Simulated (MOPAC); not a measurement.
# Geometry relaxation, with input and output: MoHClO3 (part 1 of 2)

System: MoHClO3, SMILES [O]=[Mo](=[O])([OH])[Cl].
Method: AM1, closed shell (MOPAC 23.2.5).

The atoms were displaced at random from an optimised geometry.

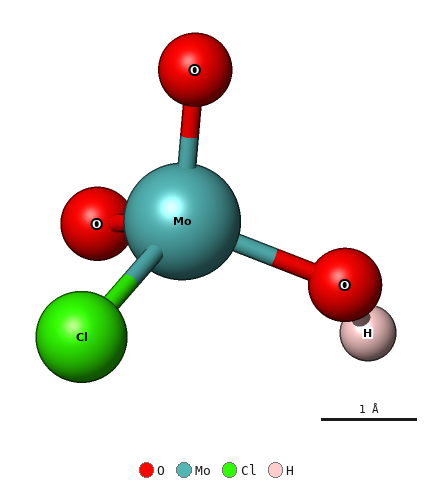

*The starting structure (ball-and-stick view, seen at a tilt). Sticks mark near contacts.*

## Input (input.mop)
```
AM1 CYCLES=300 EF GRADIENTS GNORM=0.01 DISP MULLIK AUX(PRECISION=6) T=10M THREADS=1
job ClHMoO3

O 1.280095 1 -1.035782 1 1.067439 1
Mo 0.299578 1 -0.291107 1 -0.076922 1
O -0.641635 1 -1.457054 1 -0.792134 1
O -0.766700 1 0.966660 1 0.795324 1
Cl 1.574822 1 0.700820 1 -1.648833 1
H -1.695599 1 1.067476 1 0.642033 1
```

Hardware: 1 thread of Intel Xeon (Granite Rapids), 192 GiB of memory available, shared host.

Launched with:
```bash
mopac input.mop
```

## What the program printed
```
MOPAC v23.2.5
AM1 CALCULATION RESULTS

 *  AM1        - The AM1 Hamiltonian to be used
 *  EF         - USE EF ROUTINE FOR MINIMUM SEARCH
 *  THREADS=1  - MULTI-THREADING NOT USED
 *  CYCLES=    - DO A MAXIMUM OF 300 STEPS
 *  GNORM      - EXIT WHEN GRADIENT NORM DROPS BELOW 0.010
 *  AUX        - OUTPUT AUXILIARY INFORMATION
 *  GRADIENTS  - ALL GRADIENTS TO BE PRINTED
 *  DISP       - PRINT DISPERSION AND HYDROGEN BOND ENERGIES
 *  MULLIK     - THE MULLIKEN ANALYSIS TO BE PERFORMED
AM1 CYCLES=300 EF GRADIENTS GNORM=0.01 DISP MULLIK AUX(PRECISION=6) T=10M THREADS=1
 job ClHMoO3

   ATOM   CHEMICAL          X               Y               Z
  NUMBER   SYMBOL      (ANGSTROMS)     (ANGSTROMS)     (ANGSTROMS)

     1       O          1.28009500  *  -1.03578200  *   1.06743900  *
     2      Mo          0.29957800  *  -0.29110700  *  -0.07692200  *
     3       O         -0.64163500  *  -1.45705400  *  -0.79213400  *
     4       O         -0.76670000  *   0.96666000  *   0.79532400  *
     5      Cl          1.57482200  *   0.70082000  *  -1.64883300  *
     6       H         -1.69559900  *   1.06747600  *   0.64203300  *

          CARTESIAN COORDINATES

    NO.       ATOM           X           Y           Z

     1         O          1.2801     -1.0358      1.0674
     2        Mo          0.2996     -0.2911     -0.0769
     3         O         -0.6416     -1.4571     -0.7921
     4         O         -0.7667      0.9667      0.7953
     5        Cl          1.5748      0.7008     -1.6488
     6         H         -1.6956      1.0675      0.6420

           Empirical Formula: H O3 Mo Cl  =     6 atoms

      MOLECULAR POINT GROUP   :   C1

      RHF CALCULATION, NO. OF DOUBLY OCCUPIED LEVELS = 16

          Geometry optimization using EF

          DIAGONAL MATRIX USED AS START HESSIAN
```

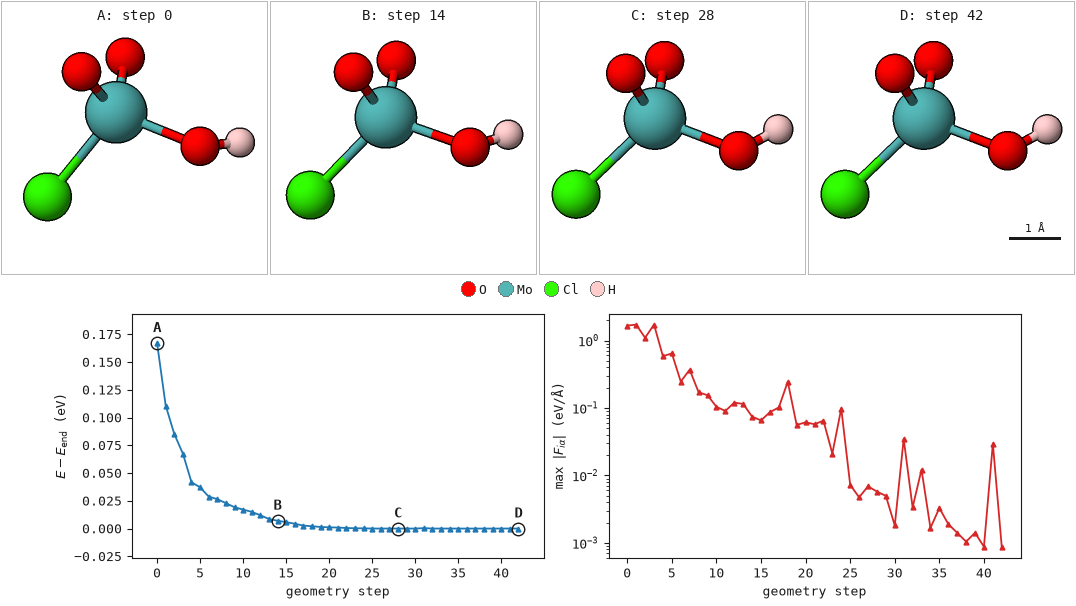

*Frames of the relaxation (ball-and-stick view, seen at a tilt) above the curves, on which the letters mark them (steps are counted from 0).*

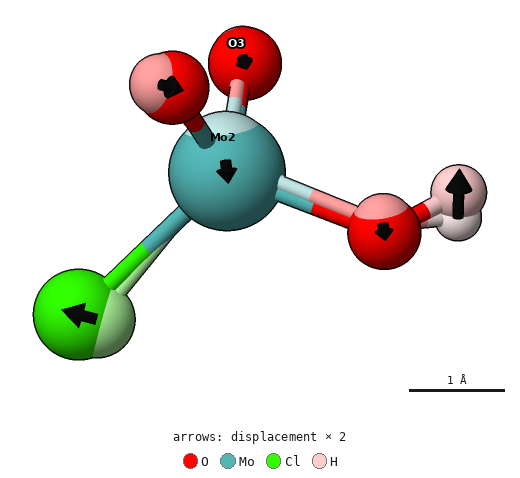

*Start (faint) and end (solid) with the displacements as black arrows, magnified 2 times (ball-and-stick view, seen at a tilt). The two geometries are laid on each other by the best rigid fit.*

H6 moves most after the best rigid fit: 0.28 Å. Largest moves by element: H 0.28 Å, Cl 0.20 Å, O 0.15 Å, Mo 0.13 Å. Among the contacts that change: O1–Mo2 1.681 → 1.648 Å, O4–H6 0.947 → 0.970 Å, Mo2–O4 1.865 → 1.849 Å, Mo2–O3 1.660 → 1.647 Å. Among the angles that change: O4–Mo2–Cl5 110.7° → 118.2°, Mo2–O4–H6 123.8° → 117.5°, O1–Mo2–O3 108.2° → 101.9°. Over 42 geometry steps the energy falls by 0.167 eV. The largest force component goes from 1.7 to 0.00087 eV/Å. (Atoms are counted from 1 in the order of the input.)

```
 CYCLE:     1 TIME:   0.000 TIME LEFT: 10.00M  GRAD.:    81.389 HEAT: -177.0510
 CYCLE:     2 TIME:   0.004 TIME LEFT: 10.00M  GRAD.:    65.587 HEAT: -178.3460
 CYCLE:     3 TIME:   0.000 TIME LEFT: 10.00M  GRAD.:    56.329 HEAT: -178.9374
 CYCLE:     4 TIME:   0.004 TIME LEFT: 10.00M  GRAD.:    65.467 HEAT: -179.3459
 CYCLE:     5 TIME:   0.000 TIME LEFT: 10.00M  GRAD.:    23.991 HEAT: -179.9387
 CYCLE:     6 TIME:   0.000 TIME LEFT: 10.00M  GRAD.:    24.742 HEAT: -180.0466
 CYCLE:     7 TIME:   0.004 TIME LEFT: 10.00M  GRAD.:    11.849 HEAT: -180.2369
 CYCLE:     8 TIME:   0.000 TIME LEFT: 10.00M  GRAD.:    13.115 HEAT: -180.2914
 CYCLE:     9 TIME:   0.000 TIME LEFT: 10.00M  GRAD.:     6.500 HEAT: -180.3738
 CYCLE:    10 TIME:   0.000 TIME LEFT: 10.00M  GRAD.:     5.830 HEAT: -180.4588
 CYCLE:    11 TIME:   0.004 TIME LEFT: 10.00M  GRAD.:     4.825 HEAT: -180.5074
 CYCLE:    12 TIME:   0.000 TIME LEFT: 10.00M  GRAD.:     4.445 HEAT: -180.5549
 CYCLE:    13 TIME:   0.000 TIME LEFT: 10.00M  GRAD.:     4.445 HEAT: -180.6258
 CYCLE:    14 TIME:   0.004 TIME LEFT: 10.00M  GRAD.:     5.452 HEAT: -180.7032
 CYCLE:    15 TIME:   0.000 TIME LEFT: 10.00M  GRAD.:     3.414 HEAT: -180.7398
 CYCLE:    16 TIME:   0.000 TIME LEFT: 10.00M  GRAD.:     2.974 HEAT: -180.7684
 CYCLE:    17 TIME:   0.004 TIME LEFT: 10.00M  GRAD.:     4.172 HEAT: -180.8020
 CYCLE:    18 TIME:   0.000 TIME LEFT: 10.00M  GRAD.:     3.748 HEAT: -180.8405
 CYCLE:    19 TIME:   0.000 TIME LEFT: 10.00M  GRAD.:     7.995 HEAT: -180.8538
 CYCLE:    20 TIME:   0.000 TIME LEFT: 10.00M  GRAD.:     2.290 HEAT: -180.8686
 CYCLE:    21 TIME:   0.004 TIME LEFT: 10.00M  GRAD.:     2.143 HEAT: -180.8761
 CYCLE:    22 TIME:   0.000 TIME LEFT: 10.00M  GRAD.:     2.143 HEAT: -180.8808
 CYCLE:    23 TIME:   0.000 TIME LEFT: 10.00M  GRAD.:     1.958 HEAT: -180.8908
 CYCLE:    24 TIME:   0.000 TIME LEFT: 10.00M  GRAD.:     0.763 HEAT: -180.8953
 CYCLE:    25 TIME:   0.004 TIME LEFT: 10.00M  GRAD.:     3.234 HEAT: -180.8975
 CYCLE:    26 TIME:   0.000 TIME LEFT: 10.00M  GRAD.:     0.378 HEAT: -180.9010
 CYCLE:    27 TIME:   0.000 TIME LEFT: 10.00M  GRAD.:     0.173 HEAT: -180.9017
 CYCLE:    28 TIME:   0.004 TIME LEFT: 10.00M  GRAD.:     0.209 HEAT: -180.9017
 CYCLE:    29 TIME:   0.000 TIME LEFT: 10.00M  GRAD.:     0.189 HEAT: -180.9018
 CYCLE:    30 TIME:   0.000 TIME LEFT: 10.00M  GRAD.:     0.172 HEAT: -180.9018
 CYCLE:    31 TIME:   0.004 TIME LEFT: 10.00M  GRAD.:     0.089 HEAT: -180.9019
 CYCLE:    32 TIME:   0.000 TIME LEFT: 10.00M  GRAD.:     1.398 HEAT: -180.8930
 CYCLE:    33 TIME:   0.000 TIME LEFT: 10.00M  GRAD.:     0.121 HEAT: -180.9019
 CYCLE:    34 TIME:   0.000 TIME LEFT: 10.00M  GRAD.:     0.388 HEAT: -180.9018
 CYCLE:    35 TIME:   0.004 TIME LEFT: 10.00M  GRAD.:     0.078 HEAT: -180.9019
 CYCLE:    36 TIME:   0.000 TIME LEFT: 10.00M  GRAD.:     0.095 HEAT: -180.9019
 CYCLE:    37 TIME:   0.000 TIME LEFT: 10.00M  GRAD.:     0.059 HEAT: -180.9019
 CYCLE:    38 TIME:   0.004 TIME LEFT: 10.00M  GRAD.:     0.058 HEAT: -180.9019
 CYCLE:    39 TIME:   0.000 TIME LEFT: 10.00M  GRAD.:     0.047 HEAT: -180.9019
 CYCLE:    40 TIME:   0.000 TIME LEFT: 10.00M  GRAD.:     0.071 HEAT: -180.9019
 CYCLE:    41 TIME:   0.000 TIME LEFT: 10.00M  GRAD.:     0.042 HEAT: -180.9019
 CYCLE:    42 TIME:   0.004 TIME LEFT: 10.00M  GRAD.:     1.165 HEAT: -180.9009
 CYCLE:    43 TIME:   0.000 TIME LEFT: 10.00M  GRAD.:     0.041 HEAT: -180.9019

 HEAT OF FORMATION IS ESSENTIALLY STATIONARY

 -------------------------------------------------------------------------------
 AM1 CYCLES=300 EF GRADIENTS GNORM=0.01 DISP MULLIK AUX(PRECISION=6) T=10M THREADS=1
 job ClHMoO3

     GEOMETRY OPTIMISED USING EIGENVECTOR FOLLOWING (EF).
     SCF FIELD WAS ACHIEVED

                              AM1 CALCULATION

          FINAL HEAT OF FORMATION =       -180.90188 KCAL/MOL =    -756.89345 KJ/MOL

          TOTAL ENERGY            =     -35638.05004 KCAL/MOL = ELECTRONIC ENERGY + CORE-CORE REPULSION
          ENERGY OF ATOMS         =      35457.14817 KCAL/MOL
                              SUM =       -180.90188 KCAL/MOL
          DISPERSION ENERGY       =          0.00000 KCAL/MOL
                              SUM =       -180.90188 KCAL/MOL = FINAL HEAT OF FORMATION

          TOTAL ENERGY            =      -1545.41212 EV
          ELECTRONIC ENERGY       =      -3808.51312 EV
          CORE-CORE REPULSION     =       2263.10100 EV
          COSMO AREA              =        118.29 SQUARE ANGSTROMS
          COSMO VOLUME            =        107.81 CUBIC ANGSTROMS

          GRADIENT NORM           =          0.04108          =       0.01677 PER ATOM
          IONIZATION POTENTIAL    =         12.787717 EV
          HOMO LUMO ENERGIES (EV) =        -12.788 -1.096
          NO. OF FILLED LEVELS    =         16
          MOLECULAR WEIGHT        =        180.3991         POINT GROUP:  C1

          MOLECULAR DIMENSIONS (Angstroms)

            Atom       Atom       Distance
            H     6   Cl     5     4.27341
            O     3    O     4     2.61905
            H     6    O     1     2.41856

          SCF CALCULATIONS        =         47

          WALL-CLOCK TIME         =      0.055 SECONDS
          COMPUTATION TIME        =      0.055 SECONDS

       FINAL  POINT  AND  DERIVATIVES

   PARAMETER     ATOM    TYPE            VALUE        GRADIENT
      1          1  O    CARTESIAN X     1.192174     -0.009658  KCAL/ANGSTROM
      2          1  O    CARTESIAN Y    -1.024915     -0.020015  KCAL/ANGSTROM
      3          1  O    CARTESIAN Z     1.023049     -0.005952  KCAL/ANGSTROM
      4          2 Mo    CARTESIAN X     0.294235     -0.001163  KCAL/ANGSTROM
      5          2 Mo    CARTESIAN Y    -0.219891      0.002720  KCAL/ANGSTROM
      6          2 Mo    CARTESIAN Z    -0.100250     -0.008817  KCAL/ANGSTROM
      7          3  O    CARTESIAN X    -0.610678     -0.011107  KCAL/ANGSTROM
      8          3  O    CARTESIAN Y    -1.435072      0.012404  KCAL/ANGSTROM
      9          3  O    CARTESIAN Z    -0.745103     -0.009744  KCAL/ANGSTROM
     10          4  O    CARTESIAN X    -0.800076      0.016319  KCAL/ANGSTROM
     11          4  O    CARTESIAN Y     0.940783      0.000599  KCAL/ANGSTROM
     12          4  O    CARTESIAN Z     0.835190      0.013129  KCAL/ANGSTROM
     13          5 Cl    CARTESIAN X     1.651210      0.010502  KCAL/ANGSTROM
     14          5 Cl    CARTESIAN Y     0.640346      0.003400  KCAL/ANGSTROM
     15          5 Cl    CARTESIAN Z    -1.685612      0.010669  KCAL/ANGSTROM
     16          6  H    CARTESIAN X    -1.736584     -0.004894  KCAL/ANGSTROM
     17          6  H    CARTESIAN Y     0.703548      0.000891  KCAL/ANGSTROM
     18          6  H    CARTESIAN Z     0.918407      0.000716  KCAL/ANGSTROM

   ATOM   CHEMICAL          X               Y               Z
  NUMBER   SYMBOL      (ANGSTROMS)     (ANGSTROMS)     (ANGSTROMS)

     1       O          1.19217409  *  -1.02491455  *   1.02304894  *
     2      Mo          0.29423513  *  -0.21989133  *  -0.10024981  *
     3       O         -0.61067824  *  -1.43507236  *  -0.74510321  *
     4       O         -0.80007585  *   0.94078291  *   0.83518965  *
     5      Cl          1.65120996  *   0.64034640  *  -1.68561224  *
     6       H         -1.73658378  *   0.70354751  *   0.91840714  *

                             CARTESIAN COORDINATES

   1    O        1.192174086    -1.024914547     1.023048942
   2   Mo        0.294235134    -0.219891331    -0.100249810
   3    O       -0.610678242    -1.435072363    -0.745103213
   4    O       -0.800075846     0.940782914     0.835189652
   5   Cl        1.651209960     0.640346403    -1.685612243
   6    H       -1.736583784     0.703547512     0.918407140

           Empirical Formula: H O3 Mo Cl  =     6 atoms

      MOLECULAR POINT GROUP   :   C1

                  EIGENVALUES
 -38.25953 -37.63121 -37.02271 -36.73202 -20.18802 -17.76004 -17.44712 -16.93589
 -16.88968 -16.37465 -15.34336 -14.17186 -13.89294 -13.29527 -12.97362 -12.78772
  -1.09637  -0.84954  -0.37802   0.50003   2.02432   2.30423   4.37712  16.17902
  16.85033  17.08878

              NET ATOMIC CHARGES AND DIPOLE CONTRIBUTIONS
```
